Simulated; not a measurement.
**GeSi$_{16}$: molecular dynamics (part 1 of 3)**

GeSi$_{16}$ (defect cell, 17 atoms in the cell), computed with DFT PBE, scalar-relativistic, plane waves, PAW, PAW set soft_1, no spin polarisation.

It belongs to a series of runs on one base structure; here: dynamics from the start.

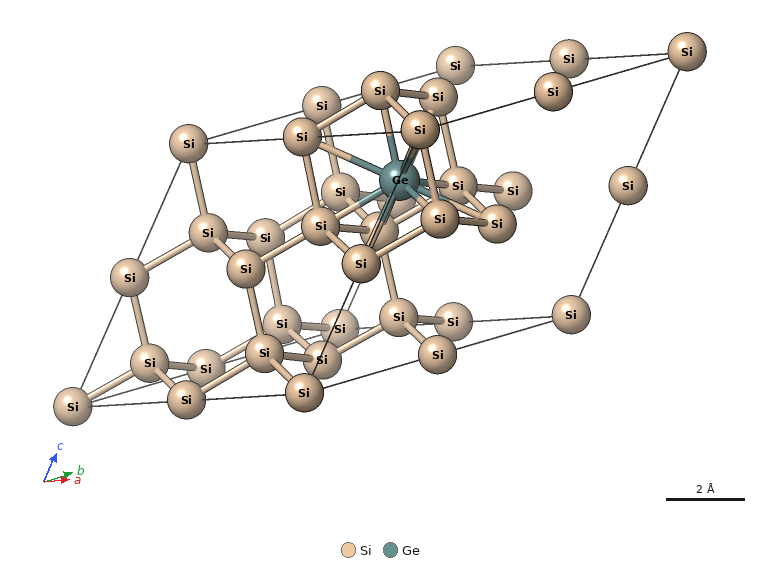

The input geometry (ball-and-stick view of the cell of the calculation, seen at an oblique angle; bonded neighbours outside the cell are drawn too). An atom can appear more than once, as a periodic image. Near neighbours in the periodic cell (some may lie outside the picture): Si has 1 Ge at 2.42 to 2.77 Å and 4 Si at 2.28 to 2.41 Å; Si has 4 Si at 2.28 to 2.34 Å; Ge has 10 Si at 2.42 to 2.77 Å.

Input file
```yaml
accuracy: low
crystal:
  lattice:
    - [0.0, 5.43, 5.43]
    - [5.43, 0.0, 5.43]
    - [5.43, 5.43, 0.0]
  atoms:
    - { symbol: Si, position: [0.00401458, -0.00479141, 0.00503489] }
    - { symbol: Si, position: [0.12379165, 0.12711561, 0.12456192] }
    - { symbol: Si, position: [0.00401758, -0.00478608, 0.4957764] }
    - { symbol: Si, position: [0.1357284, 0.1208768, 0.62171287] }
    - { symbol: Si, position: [-0.00034135, 0.49979873, 0.00028376] }
    - { symbol: Si, position: [0.12386843, 0.62402891, 0.12460814] }
    - { symbol: Si, position: [0.00400487, 0.50418729, 0.49591829] }
    - { symbol: Si, position: [0.12387199, 0.62403232, 0.62751478] }
    - { symbol: Si, position: [0.49504825, -0.00479249, 0.00489515] }
    - { symbol: Si, position: [0.6207992, 0.12091358, 0.13724415] }
    - { symbol: Si, position: [0.49905688, -0.00063991, 0.50083288] }
    - { symbol: Si, position: [0.62080962, 0.12093152, 0.62108476] }
    - { symbol: Si, position: [0.49504182, 0.50419158, 0.00503041] }
    - { symbol: Si, position: [0.62699205, 0.62393811, 0.12455068] }
    - { symbol: Si, position: [0.49504534, 0.50419633, 0.49576909] }
    - { symbol: Si, position: [0.62071108, 0.63598783, 0.62166233] }
    - { symbol: Ge, position: [0.74906652, 0.24932547, 0.75085331] }
basis:
  ecutwfc: 420.0
kpoints:
  mp_grid: { grid: [2, 2, 2] }
hamiltonian:
  xc: pbe
  pseudopotentials: { kind: paw, paw: { folder: soft_1 } }
scf:
  occupations: { method: fermi_dirac, width: 0.02 }
  lower_state_search: "off"
md:
  timestep: 2
  n_steps: 170
  ensemble: nvt_langevin
  temperature: 1200.0
  initial_velocities: maxwell_boltzmann
  seed: 819100
  friction: 0.05
```

Launched with:
```bash
dft run input.yaml --threads 1 --pin off --max-ram 3072MiB --backend cpu --events-out ev --progress --plain --runs-dir out
```

What the program printed
```
Warning: md: disabling space-group detection — thermal motion breaks the input geometry's symmetry, so no spatial operation reduces the k-mesh or symmetrises the density; time reversal is kept, so that k and −k are solved as one point where they differ and the mesh holds both, and exact exchange and, on two spinor components, a DFT+U term hold to it where the run has them: on two components no moment then forms, and a state that bears one, which a typed moment (crystal.atoms[].spin; refused beside efield: under a hybrid functional) reaches, can lie lower, under hf by electronvolts; crystal.symmetry.detect: false (a key that needs symmetry detection or time reversal refuses this as the deck is read) with time_reversal: false beside it drops time reversal too
Engine: dft, aarch64-unknown-linux-gnu
Pseudopotentials: kind: paw
Pseudopotential: Si, paw, valence charge 4, recommended cutoff 420 eV (normal), [file]
Pseudopotential: Ge, paw, valence charge 14, recommended cutoff 420 eV (normal), [file]
Functional definition: PBE
  parameter kappa = 0.804
  parameter beta = 0.06672455060314922
  exchange = pbe_x(kappa = kappa, mu = beta*pi^2/3)
  correlation = pbe_c(beta = beta)
Crystal: 17 atoms, lattice volume = 320.206 Å³
Basis set: ecut = 420 eV, 6231 PW (Γ), exchange–correlation on 108×108×108 points (8 copies of the dense FFT grid, shifted against one another)
Bands: 56, of which v1, the nominal top of the filled ones, is band 39 counted from 1 (38 counted from 0)
Symmetry: 1 space group operations
k-points: 8
Non-local potential: Si, projectors of the file, l = 0: 2, l = 1: 2, l = 2: 1
Non-local potential: Ge, projectors of the file, l = 0: 2, l = 1: 2, l = 2: 3, l = 3: 1
PAW form: soft (Blöchl's): semilocal exchange-correlation on the pseudo side does not see the compensation charge
PAW one-centre angular grid: Si, 110 points (default); XC on 64 Gauss nodes
PAW one-centre angular grid: Ge, 590 points (default); XC on 64 Gauss nodes
Initial density: superposition of atomic densities (chi_scale 0.1, normalization cell, long waves kept (reshape's long-wave potential 0.02 eV rms))
Initial wavefunctions: pseudopotential atomic-orbital guess
Functional: x = pbe(κ = 0.804, μ = 0.2195149727645171), c = pbe(β = 0.06672455060314922)
SCF iter   1: F=—  HF=-14464.948401 eV  |F-HF|=—  |Δ(HF+E_count)|=         —  Δρ=4.58e-2  dr2=6.32e0  ethr=3.10e-3  ⟨swp⟩=9.2  Hψ=2437  notcnv=0  defer=8
preconditioner: auto → Resta (q_TF=auto, 2.156 Å⁻¹)  ε∞=5.4  [insulator: Δε(μ)=0.280 eV  Ē_g=8.163 eV  σ=0.020 eV  W_gap=0.74  n_scr=58 (ndim 8)  ℏωp=17.1 eV  f_vac=0.000  D(μ)=9.67/eV (n_scr^D=64)  ε∞_Penn≈5.4]
SCF iter   2: F=—  HF=-14463.850340 eV  |F-HF|=—  |Δ(HF+E_count)|=    1.10e0  Δρ=2.65e-2  dr2=2.17e0  ethr=3.10e-3  ⟨swp⟩=2.1  Hψ=581  notcnv=0  defer=60
SCF iter   3: F=—  HF=-14463.350205 eV  |F-HF|=—  |Δ(HF+E_count)|=   5.00e-1  Δρ=2.76e-3  dr2=4.34e-2  ethr=2.78e-3  ⟨swp⟩=3.0  Hψ=743  notcnv=0  defer=63
SCF iter   4: F=—  HF=-14463.342011 eV  |F-HF|=—  |Δ(HF+E_count)|=   8.19e-3  Δρ=1.65e-3  dr2=9.67e-3  ethr=5.57e-5  ⟨swp⟩=3.0  Hψ=803  notcnv=0  defer=74
SCF iter   5: F=—  HF=-14463.348414 eV  |F-HF|=—  |Δ(HF+E_count)|=   6.40e-3  Δρ=5.32e-4  dr2=1.26e-3  ethr=1.24e-5  ⟨swp⟩=2.0  Hψ=757  notcnv=0  defer=77
SCF iter   6: F=—  HF=-14463.349557 eV  |F-HF|=—  |Δ(HF+E_count)|=   1.14e-3  Δρ=9.69e-5  dr2=4.08e-5  ethr=1.61e-6  ⟨swp⟩=2.0  Hψ=684  notcnv=0  defer=77
SCF iter   7: F=—  HF=-14463.349598 eV  |F-HF|=—  |Δ(HF+E_count)|=   4.07e-5  Δρ=2.49e-5  dr2=1.76e-6  ethr=5.24e-8  ⟨swp⟩=2.0  Hψ=687  notcnv=0  defer=77
SCF iter   8: F=—  HF=-14463.349571 eV  |F-HF|=—  |Δ(HF+E_count)|=   2.70e-5  Δρ=4.12e-6  dr2=1.02e-7  ethr=2.25e-9  ⟨swp⟩=2.0  Hψ=718  notcnv=0  defer=77
SCF iter   9: F=-14463.349571 eV  HF=-14463.349571 eV  |F-HF|=1.51e-9  |Δ(HF+E_count)|=   8.85e-8  Δρ=1.37e-6  dr2=9.46e-9  ethr=2.18e-11  ⟨swp⟩=5.0  Hψ=1462  notcnv=0
SCF 1 converged in 9 iterations: F = -14463.349571 eV  dr2 = 9.46e-9
  greatest PAW one-centre occupation: 0.998 electrons in one spin orbital (limit 2), on the Ge atom at site 16 (counted from 0), in its partial waves of l = 2
md step     0: t =     0.00 fs  T =  1129.4 K  F+E_penalty+E_count = -14463.34957074 eV  E_kin = 2.481792 eV  (9 SCF iters)
Initial density: handed on by an earlier stage of this run
Initial wavefunctions: those handed on with the density
iter 1 solved again at ethr=1.48e-5 eV; its pass at ethr=3.10e-3 eV (dr2=1.16e-2 eV) is discarded
SCF iter   1: F=—  HF=-14463.313985 eV  |F-HF|=—  |Δ(HF+E_count)|=         —  Δρ=1.78e-3  dr2=1.30e-2  ethr=1.48e-5  ⟨swp⟩=8.0  Hψ=2526  notcnv=0  defer=13
preconditioner: auto → Resta (q_TF=auto, 2.156 Å⁻¹)  ε∞=5.5  [insulator: Δε(μ)=0.228 eV  Ē_g=8.030 eV  σ=0.020 eV  W_gap=0.55  n_scr=58 (ndim 8)  ℏωp=17.1 eV  f_vac=0.000  D(μ)=8.77/eV (n_scr^D=58)  ε∞_Penn≈5.5]
SCF iter   2: F=—  HF=-14463.311369 eV  |F-HF|=—  |Δ(HF+E_count)|=   2.62e-3  Δρ=9.57e-4  dr2=2.95e-3  ethr=1.48e-5  ⟨swp⟩=2.6  Hψ=507  notcnv=0  defer=6
SCF iter   3: F=—  HF=-14463.310824 eV  |F-HF|=—  |Δ(HF+E_count)|=   5.46e-4  Δρ=1.30e-4  dr2=5.21e-5  ethr=3.78e-6  ⟨swp⟩=3.2  Hψ=666  notcnv=0  defer=5
SCF iter   4: F=—  HF=-14463.310806 eV  |F-HF|=—  |Δ(HF+E_count)|=   1.76e-5  Δρ=4.18e-5  dr2=6.22e-6  ethr=6.69e-8  ⟨swp⟩=2.1  Hψ=749  notcnv=0  defer=5
SCF iter   5: F=—  HF=-14463.310767 eV  |F-HF|=—  |Δ(HF+E_count)|=   3.85e-5  Δρ=1.50e-5  dr2=9.65e-7  ethr=7.98e-9  ⟨swp⟩=2.0  Hψ=728  notcnv=0  defer=5
SCF iter   6: F=—  HF=-14463.310767 eV  |F-HF|=—  |Δ(HF+E_count)|=   4.73e-7  Δρ=4.50e-6  dr2=9.77e-8  ethr=1.24e-9  ⟨swp⟩=2.0  Hψ=726  notcnv=0  defer=5
SCF iter   7: F=-14463.310767 eV  HF=-14463.310767 eV  |F-HF|=2.77e-9  |Δ(HF+E_count)|=   5.54e-8  Δρ=1.28e-6  dr2=8.56e-9  ethr=2.18e-11  ⟨swp⟩=5.1  Hψ=1476  notcnv=0
SCF 2 converged in 7 iterations: F = -14463.310767 eV  dr2 = 8.56e-9
md step     1: t =     2.00 fs  T =  1237.6 K  F+E_penalty+E_count = -14463.31076699 eV  E_kin = 2.719600 eV  (7 SCF iters)
[... from here on the SCF iterations and repeated set-up lines of each step are left out, up to the last step ...]
SCF 3 converged in 7 iterations: F = -14463.203932 eV  dr2 = 1.11e-8
md step     2: t =     4.00 fs  T =  1143.1 K  F+E_penalty+E_count = -14463.20393157 eV  E_kin = 2.511820 eV  (7 SCF iters)
md step     3: t =     6.00 fs  T =  1300.9 K  F+E_penalty+E_count = -14463.04008211 eV  E_kin = 2.858584 eV  (7 SCF iters)
md step     4: t =     8.00 fs  T =  1304.6 K  F+E_penalty+E_count = -14462.82547992 eV  E_kin = 2.866713 eV  (8 SCF iters)
md step     5: t =    10.00 fs  T =  1085.4 K  F+E_penalty+E_count = -14462.58649692 eV  E_kin = 2.385101 eV  (6 SCF iters)
md step     6: t =    12.00 fs  T =  1416.3 K  F+E_penalty+E_count = -14462.32940858 eV  E_kin = 3.112221 eV  (7 SCF iters)
md step     7: t =    14.00 fs  T =  1138.5 K  F+E_penalty+E_count = -14462.05835655 eV  E_kin = 2.501788 eV  (7 SCF iters)
md step     8: t =    16.00 fs  T =   847.3 K  F+E_penalty+E_count = -14461.85614430 eV  E_kin = 1.861854 eV  (6 SCF iters)
md step     9: t =    18.00 fs  T =   960.4 K  F+E_penalty+E_count = -14461.75643549 eV  E_kin = 2.110332 eV  (6 SCF iters)
md step    10: t =    20.00 fs  T =  1280.0 K  F+E_penalty+E_count = -14461.66203840 eV  E_kin = 2.812593 eV  (7 SCF iters)
md step    11: t =    22.00 fs  T =  1140.4 K  F+E_penalty+E_count = -14461.55050917 eV  E_kin = 2.506028 eV  (6 SCF iters)
md step    12: t =    24.00 fs  T =  1213.6 K  F+E_penalty+E_count = -14461.47606711 eV  E_kin = 2.666691 eV  (7 SCF iters)
md step    13: t =    26.00 fs  T =  1360.2 K  F+E_penalty+E_count = -14461.43018600 eV  E_kin = 2.988871 eV  (7 SCF iters)
md step    14: t =    28.00 fs  T =  1407.8 K  F+E_penalty+E_count = -14461.37175163 eV  E_kin = 3.093607 eV  (7 SCF iters)
md step    15: t =    30.00 fs  T =  1392.6 K  F+E_penalty+E_count = -14461.28028925 eV  E_kin = 3.060235 eV  (7 SCF iters)
md step    16: t =    32.00 fs  T =  1218.5 K  F+E_penalty+E_count = -14461.14584197 eV  E_kin = 2.677643 eV  (7 SCF iters)
md step    17: t =    34.00 fs  T =  1390.3 K  F+E_penalty+E_count = -14460.95723770 eV  E_kin = 3.055124 eV  (7 SCF iters)
md step    18: t =    36.00 fs  T =  1108.1 K  F+E_penalty+E_count = -14460.78886611 eV  E_kin = 2.434974 eV  (7 SCF iters)
md step    19: t =    38.00 fs  T =  1242.6 K  F+E_penalty+E_count = -14460.68720611 eV  E_kin = 2.730430 eV  (6 SCF iters)
md step    20: t =    40.00 fs  T =  1215.1 K  F+E_penalty+E_count = -14460.63036981 eV  E_kin = 2.670152 eV  (8 SCF iters)
md step    21: t =    42.00 fs  T =  1027.5 K  F+E_penalty+E_count = -14460.64182579 eV  E_kin = 2.257889 eV  (7 SCF iters)
md step    22: t =    44.00 fs  T =  1371.5 K  F+E_penalty+E_count = -14460.79191554 eV  E_kin = 3.013835 eV  (7 SCF iters)
md step    23: t =    46.00 fs  T =  1411.4 K  F+E_penalty+E_count = -14461.01108978 eV  E_kin = 3.101505 eV  (6 SCF iters)
md step    24: t =    48.00 fs  T =  1549.2 K  F+E_penalty+E_count = -14461.22115953 eV  E_kin = 3.404170 eV  (6 SCF iters)
md step    25: t =    50.00 fs  T =  1687.5 K  F+E_penalty+E_count = -14461.39465092 eV  E_kin = 3.708105 eV  (6 SCF iters)
md step    26: t =    52.00 fs  T =  1752.1 K  F+E_penalty+E_count = -14461.49796682 eV  E_kin = 3.850099 eV  (7 SCF iters)
md step    27: t =    54.00 fs  T =  1905.4 K  F+E_penalty+E_count = -14461.53291818 eV  E_kin = 4.187028 eV  (6 SCF iters)
md step    28: t =    56.00 fs  T =  1640.6 K  F+E_penalty+E_count = -14461.51286726 eV  E_kin = 3.605105 eV  (7 SCF iters)
md step    29: t =    58.00 fs  T =  1463.5 K  F+E_penalty+E_count = -14461.51630328 eV  E_kin = 3.215958 eV  (7 SCF iters)
md step    30: t =    60.00 fs  T =  1288.2 K  F+E_penalty+E_count = -14461.54123613 eV  E_kin = 2.830697 eV  (8 SCF iters)
md step    31: t =    62.00 fs  T =  1071.5 K  F+E_penalty+E_count = -14461.55001606 eV  E_kin = 2.354455 eV  (7 SCF iters)
md step    32: t =    64.00 fs  T =  1122.7 K  F+E_penalty+E_count = -14461.58197756 eV  E_kin = 2.467068 eV  (7 SCF iters)
md step    33: t =    66.00 fs  T =  1074.6 K  F+E_penalty+E_count = -14461.60248480 eV  E_kin = 2.361371 eV  (6 SCF iters)
md step    34: t =    68.00 fs  T =  1145.7 K  F+E_penalty+E_count = -14461.58387720 eV  E_kin = 2.517595 eV  (6 SCF iters)
md step    35: t =    70.00 fs  T =  1102.5 K  F+E_penalty+E_count = -14461.54022098 eV  E_kin = 2.422723 eV  (6 SCF iters)
md step    36: t =    72.00 fs  T =  1086.5 K  F+E_penalty+E_count = -14461.45176095 eV  E_kin = 2.387414 eV  (6 SCF iters)
md step    37: t =    74.00 fs  T =   974.0 K  F+E_penalty+E_count = -14461.35127909 eV  E_kin = 2.140215 eV  (6 SCF iters)
md step    38: t =    76.00 fs  T =   839.8 K  F+E_penalty+E_count = -14461.26444689 eV  E_kin = 1.845326 eV  (7 SCF iters)
md step    39: t =    78.00 fs  T =   833.0 K  F+E_penalty+E_count = -14461.12682374 eV  E_kin = 1.830438 eV  (6 SCF iters)
md step    40: t =    80.00 fs  T =   729.5 K  F+E_penalty+E_count = -14460.95407894 eV  E_kin = 1.603127 eV  (8 SCF iters)
md step    41: t =    82.00 fs  T =   681.1 K  F+E_penalty+E_count = -14460.80221069 eV  E_kin = 1.496737 eV  (7 SCF iters)
md step    42: t =    84.00 fs  T =   738.5 K  F+E_penalty+E_count = -14460.69249973 eV  E_kin = 1.622770 eV  (7 SCF iters)
md step    43: t =    86.00 fs  T =   712.0 K  F+E_penalty+E_count = -14460.62725864 eV  E_kin = 1.564497 eV  (7 SCF iters)
md step    44: t =    88.00 fs  T =   794.3 K  F+E_penalty+E_count = -14460.61400014 eV  E_kin = 1.745456 eV  (7 SCF iters)
md step    45: t =    90.00 fs  T =   988.3 K  F+E_penalty+E_count = -14460.65336241 eV  E_kin = 2.171725 eV  (6 SCF iters)
md step    46: t =    92.00 fs  T =  1039.2 K  F+E_penalty+E_count = -14460.71710419 eV  E_kin = 2.283569 eV  (7 SCF iters)
md step    47: t =    94.00 fs  T =   996.0 K  F+E_penalty+E_count = -14460.76348532 eV  E_kin = 2.188584 eV  (6 SCF iters)
md step    48: t =    96.00 fs  T =  1016.3 K  F+E_penalty+E_count = -14460.82194563 eV  E_kin = 2.233233 eV  (6 SCF iters)
md step    49: t =    98.00 fs  T =  1198.1 K  F+E_penalty+E_count = -14460.90733823 eV  E_kin = 2.632708 eV  (6 SCF iters)
md step    50: t =   100.00 fs  T =  1287.2 K  F+E_penalty+E_count = -14460.97449515 eV  E_kin = 2.828581 eV  (7 SCF iters)
md step    51: t =   102.00 fs  T =  1113.9 K  F+E_penalty+E_count = -14461.02718136 eV  E_kin = 2.447768 eV  (7 SCF iters)
md step    52: t =   104.00 fs  T =  1191.8 K  F+E_penalty+E_count = -14461.08572286 eV  E_kin = 2.618799 eV  (6 SCF iters)
md step    53: t =   106.00 fs  T =  1426.4 K  F+E_penalty+E_count = -14461.13977639 eV  E_kin = 3.134412 eV  (6 SCF iters)
md step    54: t =   108.00 fs  T =  1220.2 K  F+E_penalty+E_count = -14461.19373755 eV  E_kin = 2.681368 eV  (7 SCF iters)
md step    55: t =   110.00 fs  T =  1233.4 K  F+E_penalty+E_count = -14461.25727122 eV  E_kin = 2.710337 eV  (7 SCF iters)
md step    56: t =   112.00 fs  T =  1378.7 K  F+E_penalty+E_count = -14461.33054735 eV  E_kin = 3.029567 eV  (7 SCF iters)
md step    57: t =   114.00 fs  T =  1231.0 K  F+E_penalty+E_count = -14461.37938878 eV  E_kin = 2.705039 eV  (7 SCF iters)
```

Run time: the PBE dynamics run behind this (17 atoms in its input) took 19 min on one thread of Arm Neoverse V1, with a peak memory of 0.68 GiB. The host was shared, and the program was a development build.
